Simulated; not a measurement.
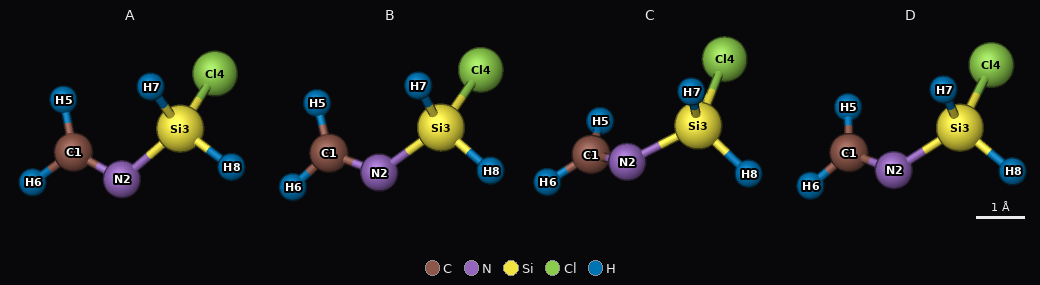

4 geometries from one relaxation of CH₄ClNSi, in shuffled order. The picture is a ball-and-stick view, seen at a tilt.

The run was meant to prepare an end point of a later path (hydrogen shift) calculation, from a guessed geometry; whether the relaxed structure still is that end point isn't judged here.

Theory: RHF/def2-SVP. Set-up: no spin polarisation; force threshold 0.02 eV/Å; at most 50 steps.

Q: Order the frames from highest to lowest energy.

A: A, B, D, C. They are steps 0, 6, 9, 15, at +13.4 kcal/mol, +3.28 kcal/mol, +2.27 kcal/mol relative to the last. The atom that moves furthest after the best rigid fit is H5 (1.05 Å). Largest moves by element: H 1.05 Å, N 0.63 Å, Cl 0.40 Å, Si 0.22 Å, C 0.17 Å. Among the contacts that change: Si3–Cl4 1.954 → 2.088 Å, C1–H6 1.168 → 1.092 Å, Si3–H7 1.516 → 1.469 Å, C1–H5 1.132 → 1.095 Å. Among the angles between lasting bonds that change: C1–N2–Si3 114.5° → 130.6°, N2–C1–H5 129.2° → 123.9°, H5–C1–H6 111.2° → 115.4°. Among other motions, groups turn about N2–Si3 by about 65°. Over 13 accepted moves (15 points after the start) the energy falls by 13.4 kcal/mol. Largest force component: 3.6 eV/Å at the start, 0.0014 eV/Å at the end. The line search rejected the trial steps at points 3, 12 of the run, counted from 0.

Run time: the run behind this (8 atoms in its input) took 31 s of wall time on one thread (processor not recorded). Launch command: `dft run input.yaml --threads 1 --pin off --max-ram 2048MiB --backend cpu --events-out ev --progress --plain --runs-dir out`. The program was a development build.
